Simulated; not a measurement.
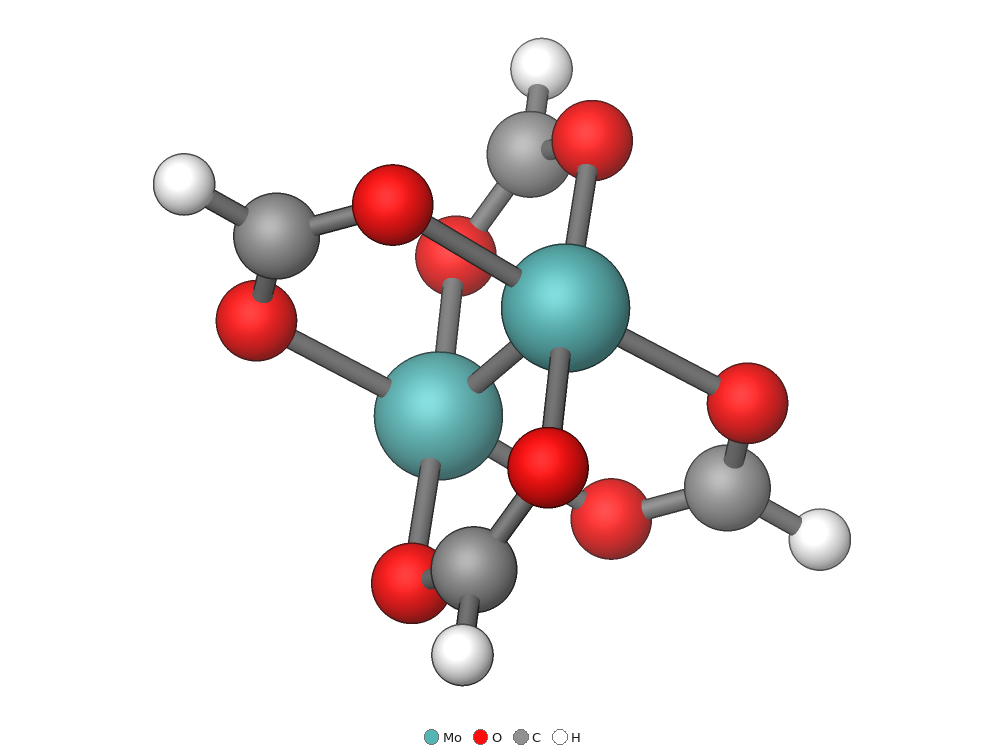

Simulated data, not a measurement (program: the program).

Every bond is drawn as one stick, whatever its order.

The species is neutral and a spin singlet. Geometry: a fixed input geometry, not necessarily a minimum.

What does the picture show?

It has 18 atoms: 4 carbon, 4 hydrogen, 2 molybdenum and 8 oxygen (C₄H₄Mo₂O₈). Coordination: 2 Mo square pyramidal; 8 O bent; 4 C trigonal planar.
